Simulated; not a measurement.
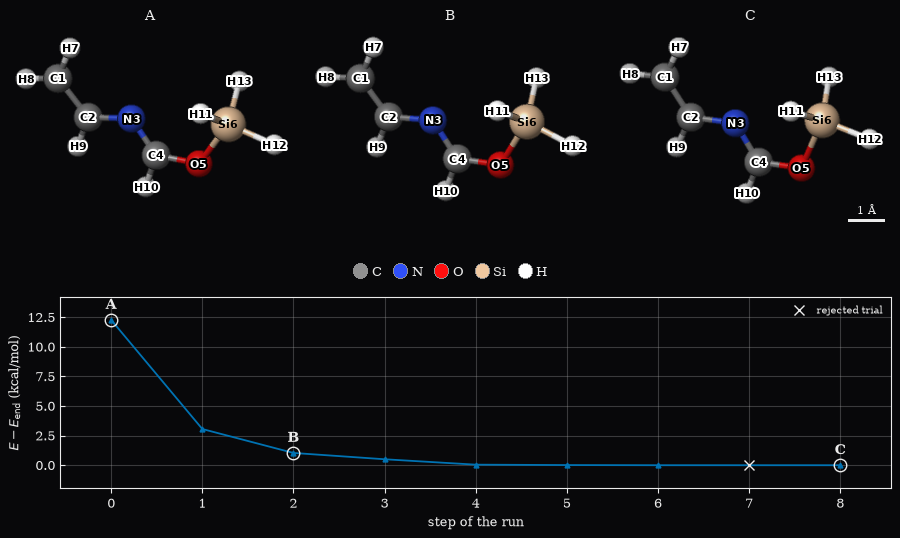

Frames of a relaxation of C₃H₇NOSi (coarse preliminary run), marked on the history of the run. A ball-and-stick model, seen at a tilt.

The start comes from a force field.

All numbers below come from RKS PBE-D4/def2-SVP. (force threshold 0.03 eV/Å; at most 200 steps)

Describe the path.

Over 7 accepted moves (8 points after the start) the energy falls by 12.3 kcal/mol. The largest force component goes from 3.8 to 0.0041 eV/Å. The line search rejected the trial step at point 7 of the run, counted from 0. The largest move after the best rigid fit is that of H13, 0.33 Å. By element the largest moves are H 0.33 Å, C 0.23 Å, Si 0.21 Å, N 0.17 Å, O 0.15 Å. Near-neighbour distances that change, for instance: N3–Si6 3.063 → 2.782 Å, C1–H8 1.029 → 1.099 Å, O5–Si6 1.674 → 1.743 Å, C2–H9 1.052 → 1.112 Å. Among the angles between lasting bonds that change: N3–C4–O5 130.2° → 120.7°, O5–Si6–H12 109.7° → 101.1°, C4–O5–Si6 122.8° → 115.5°. The run took 15 s on 4 threads of Arm Neoverse V1 (shared host). From step 0 to 2: H13 moves most (0.13 Å), energy −11.2 kcal/mol. From step 2 to 8: H13 moves most (0.23 Å), energy −1.04 kcal/mol.
